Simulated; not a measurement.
# HfTe₂: zone-centre modes as displacements

HfTe₂, cubic, space group Fm3̄m (No. 225). Drawn are two of the zone-centre modes. The arrows give direction and relative size of each atom's displacement. Modes computed with PBEsol by linear response, at the computed lattice constants.

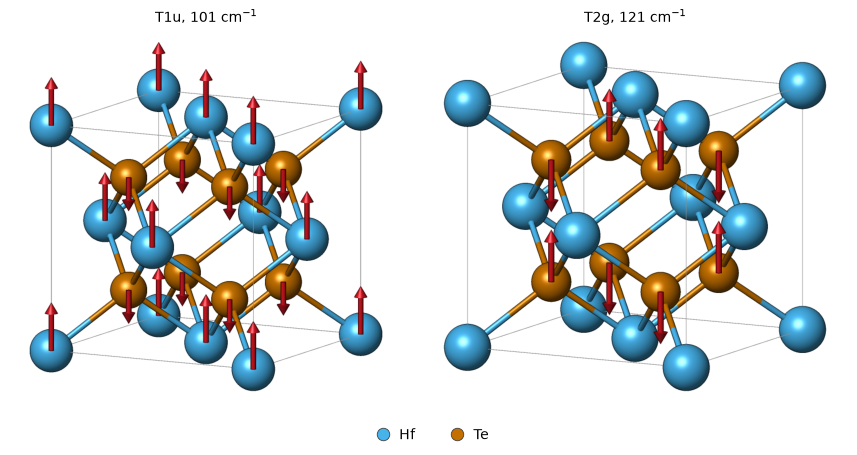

The T1u mode at 101 cm⁻¹ is threefold, so the motion can also point elsewhere; in it Hf has 59 % of the kinetic energy. The T2g mode at 121 cm⁻¹ is threefold, so the motion can also point elsewhere; in it only Te atoms move.

Away from the zone centre this structure has imaginary frequencies with PBEsol, so it isn't stable at this level.

This is a hypothetical crystal: its structure was drawn up for calculations, not measured.

Measured cost: 52 s on 4 threads of Arm Neoverse V1, shared host (DFPT phonons, PBEsol, HfTe2, 3 atoms, k-mesh 12×12×12, cutoff 420 eV).
